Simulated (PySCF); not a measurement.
# One shape, several levels: CH3F2ISn (SMILES [CH3][Sn]([F])([F])[I])

We compute a comparison of 6 runs (HF/def2-SVP, CAM-B3LYP/3-21G, PBE0/def2-SVP, B3LYP/def2-SVPD, PBE/def2-SVPD, TPSSh/def2-TZVP) of CH3F2ISn. The job is set up through a Python script.

The results are computed with PySCF 2.14.0.

## 1. The structure to begin with

The species is CH3F2ISn (8 atoms), meant as a singlet with charge 0. SMILES: `[CH3][Sn]([F])([F])[I]`. The shape is that of a PBE0-D4/def2-TZVP optimisation.

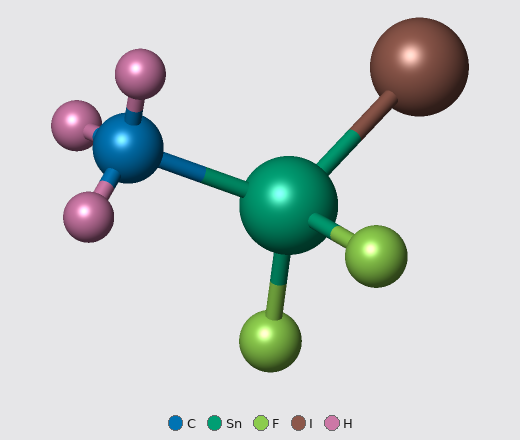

Viewed from a chosen angle; carbon blue, tin teal, fluorine green, iodine brown, hydrogen pink.

## 2. Energy and forces at HF/def2-SVP (core potential) (run 1)

input.py

```python
# [CH3][Sn]([F])([F])[I]
from pyscf import gto, scf

mol = gto.M(
    atom='''
C   -0.830700  -0.564300   0.728700
Sn   0.623700   0.328300  -0.515700
F    2.341500   0.187200   0.302600
F    0.833500  -0.709600  -2.102900
I    0.322400   2.843400  -1.264300
H   -0.889800  -0.003000   1.659500
H   -0.518000  -1.589800   0.921500
H   -1.790300  -0.549200   0.215000
''',
    ecp={'Sn': 'def2-svp', 'I': 'def2-svp'},
    charge=0,
    basis='def2-svp',
    max_memory=1860,
    verbose=4,
    spin=0,
)

mf = scf.RHF(mol)
mf.conv_tol = 1e-10
mf.kernel()
if not mf.converged:
    mf = mf.newton().run(mf.mo_coeff, mf.mo_occ)

etot = mf.e_tot
print('E(%s) = %.9f' % ('HF', etot))
grad = mf.nuc_grad_method().kernel()
dip = mf.dip_moment()
pop, q = mf.mulliken_pop()
```

Run with:

```sh
$ OMP_NUM_THREADS=1 python input.py
```

Standard output:

```text
PySCF version 2.14.0

[... 70 lines left out ...]
converged SCF energy = -748.404301166553
[... 12 lines left out ...]
Dipole moment(X, Y, Z, Debye): -3.64183,  0.16640,  2.22096
[... 118 lines left out ...]
charge of    7H =      0.09809
```

Wall time 22 s (1 thread of Intel Xeon at 2.70GHz, shared host); peak memory 0.25 GiB.

## 3. Energy and forces at CAM-B3LYP/3-21G (run 2)

mol.xyz

```xyz
8
CH3F2ISn
C     -0.830700    -0.564300     0.728700
Sn     0.623700     0.328300    -0.515700
F      2.341500     0.187200     0.302600
F      0.833500    -0.709600    -2.102900
I      0.322400     2.843400    -1.264300
H     -0.889800    -0.003000     1.659500
H     -0.518000    -1.589800     0.921500
H     -1.790300    -0.549200     0.215000
```

calc.py

```python
from pyscf import gto, dft

mol = gto.Mole()
mol.atom = 'mol.xyz'
mol.charge = 0
mol.verbose = 3
mol.max_memory = 1860
mol.basis = '3-21g'
mol.build()

ks = dft.RKS(mol, xc='cam-b3lyp')
ks.conv_tol = 1e-10
ks.grids.level = 5
ks.kernel()
if not ks.converged:
    ks = ks.newton().run(ks.mo_coeff, ks.mo_occ)

e_final = ks.e_tot
print('E(%s) = %.9f' % ('CAM-B3LYP', e_final))
grad = ks.nuc_grad_method().kernel()
dip = ks.dip_moment()
pop, q = ks.mulliken_pop()
```

Run with:

```sh
$ OMP_NUM_THREADS=1 python calc.py
```

Standard output:

```text
converged SCF energy = -13127.6330498167
[... 9 lines left out ...]
Dipole moment(X, Y, Z, Debye): -2.83074, -0.86418,  2.09669
[... 104 lines left out ...]
charge of    7H =      0.24815
```

It took 80 s on 1 thread of Intel Xeon at 2.70GHz, shared host; peak memory 0.95 GiB.

## 4. Energy and gradient at PBE0/def2-SVP (core potential) (run 3)

calc.py

```python
# [CH3][Sn]([F])([F])[I]
import pyscf.grad
from pyscf import gto, dft

mol = gto.M(
    atom=[
    ('C', (-0.830700, -0.564300, 0.728700)),
    ('Sn', (0.623700, 0.328300, -0.515700)),
    ('F', (2.341500, 0.187200, 0.302600)),
    ('F', (0.833500, -0.709600, -2.102900)),
    ('I', (0.322400, 2.843400, -1.264300)),
    ('H', (-0.889800, -0.003000, 1.659500)),
    ('H', (-0.518000, -1.589800, 0.921500)),
    ('H', (-1.790300, -0.549200, 0.215000)),
],
    ecp={'Sn': 'def2-svp', 'I': 'def2-svp'},
    spin=0,
    basis='def2-svp',
    max_memory=1860,
    verbose=3,
)

mf = dft.RKS(mol)
mf.xc = 'pbe0'
mf.grids.level = 5
mf.conv_tol = 1e-10
mf.kernel()
if not mf.converged:
    mf = mf.newton().run(mf.mo_coeff, mf.mo_occ)

e_tot = mf.e_tot
print('Final energy', e_tot)
grad = mf.Gradients().kernel()
mf.analyze()
```

Run with:

```sh
$ OMP_NUM_THREADS=1 python calc.py
```

Standard output:

```text
converged SCF energy = -751.289270377435
[... 14 lines left out ...]
MO #5   energy= -5.20689347833668  occ= 2
[... 12 lines left out ...]
MO #18  energy= -1.16518494975528  occ= 2
[... 12 lines left out ...]
MO #31  energy= -0.420184962228157 occ= 2
[... 12 lines left out ...]
MO #44  energy= 0.11324698981888   occ= 0
[... 12 lines left out ...]
MO #57  energy= 0.460110774913186  occ= 0
[... 12 lines left out ...]
MO #70  energy= 1.16923665144812   occ= 0
[... 12 lines left out ...]
MO #83  energy= 1.76932926552981   occ= 0
[... 12 lines left out ...]
MO #96  energy= 3.11878478879213   occ= 0
[... 12 lines left out ...]
MO #109 energy= 55.9790771896877   occ= 0
[... 9 lines left out ...]
Dipole moment(X, Y, Z, Debye): -3.30031,  0.00728,  2.06615
```

It took 54 s on 1 thread of Intel Xeon at 2.70GHz, shared host; peak memory 1.1 GiB.

Runs 4 to 5 aren't shown in full; the table further down has their settings and results.

## 5. Energy and gradient at TPSSh/def2-TZVP (core potential) (run 6)

calc.py

```python
# [CH3][Sn]([F])([F])[I]
import pyscf.grad
from pyscf import gto, dft

mol = gto.M(
    atom='''
C     -1.569795    -1.066372     1.377043
Sn     1.178622     0.620397    -0.974532
F      4.424794     0.353757     0.571831
F      1.575087    -1.340950    -3.973905
I      0.609248     5.373247    -2.389181
H     -1.681478    -0.005669     3.136001
H     -0.978878    -3.004287     1.741383
H     -3.383177    -1.037838     0.406291
''',
    verbose=3,
    max_memory=1860,
    unit='bohr',
    ecp={'Sn': 'def2-svp', 'I': 'def2-svp'},
    basis='def2-tzvp',
)

mf = dft.RKS(mol, xc='tpssh')
mf.conv_tol = 1e-10
mf.grids.level = 5
mf.kernel()
if not mf.converged:
    mf = mf.newton().run(mf.mo_coeff, mf.mo_occ)

etot = mf.e_tot
print('E = %.10f Eh' % etot)
grad = mf.Gradients().kernel()
mf.analyze()
```

Run with:

```sh
$ OMP_NUM_THREADS=1 python calc.py
```

Standard output:

```text
converged SCF energy = -751.668994208011
[... 20 lines left out ...]
MO #11  energy= -3.42749878196445  occ= 2
[... 24 lines left out ...]
MO #36  energy= -0.281254272905948 occ= 2
[... 24 lines left out ...]
MO #61  energy= 0.334416624615588  occ= 0
[... 24 lines left out ...]
MO #86  energy= 0.846604484429449  occ= 0
[... 24 lines left out ...]
MO #111 energy= 1.45605939878172   occ= 0
[... 24 lines left out ...]
MO #136 energy= 2.43491565992082   occ= 0
[... 24 lines left out ...]
MO #161 energy= 3.34341114807104   occ= 0
[... 24 lines left out ...]
MO #186 energy= 6.95904107149387   occ= 0
[... 24 lines left out ...]
MO #211 energy= 118.122605997396   occ= 0
[... 1 line left out ...]
WARN: Weak orthogonality for localized orbitals 2.213297576752073e-09

 ** Mulliken atomic charges  **
charge of    0C =     -1.05720
charge of    1Sn =      1.97784
charge of    2F =     -0.85528
charge of    3F =     -0.86364
charge of    4I =      0.39535
charge of    5H =      0.13262
charge of    6H =      0.13535
charge of    7H =      0.13495
Dipole moment(X, Y, Z, Debye): -3.23088,  0.12285,  1.97962
```

Wall time 7.5 min (1 thread of Intel Xeon at 2.70GHz, shared host); peak memory 1.7 GiB.

## 6. The series

```
run                             level  core potential  integration grid    energy (Eh)  dipole moment (D)  HOMO energy (eV)  LUMO energy (eV)  wall time
  1      HF/def2-SVP (core potential)        def2-svp                 –    -748.404301               4.27            -10.84              1.54       22 s
  2                   CAM-B3LYP/3-21G               –                 5  -13127.633050               3.63             -9.26             -0.56       80 s
  3    PBE0/def2-SVP (core potential)        def2-svp                 5    -751.289270               3.89             -8.18             -2.05       54 s
  4  B3LYP/def2-SVPD (core potential)        def2-svp                 5    -751.703423               3.96             -8.02             -2.59    2.1 min
  5    PBE/def2-SVPD (core potential)        def2-svp                 5    -751.279044               3.81             -7.10             -3.16      2 min
  6  TPSSh/def2-TZVP (core potential)        def2-svp                 5    -751.668994               3.79             -7.62             -2.57    7.5 min
```

## 7. What came out

| quantity | value |
| --- | --- |
| run 6: total energy | -751.66899 Eh |
| run 6: dipole moment | 3.79 D |
| run 6: HOMO energy | -7.62 eV |
| run 6: LUMO energy | -2.57 eV |
| run 6: HOMO–LUMO gap | 5.05 eV |
| run 6: largest force on an atom | 0.259 eV/Å |

In words: The dipole moment (its size) runs from 3.63 D (CAM-B3LYP/3-21G) to 4.27 D (HF/def2-SVP). The two ends differ in method and basis and core potential. The HOMO–LUMO gap runs from 3.95 eV (PBE/def2-SVPD) to 12.38 eV (HF/def2-SVP). The two ends differ in method and basis. Totals of different functionals can't be ranked against each other. Some runs of one species differ in core potentials or relativity; totals across that change don't compare. In run 2 relativity is left out where basis or elements ask for it. All runs together took 14 min, the longest 7.5 min.
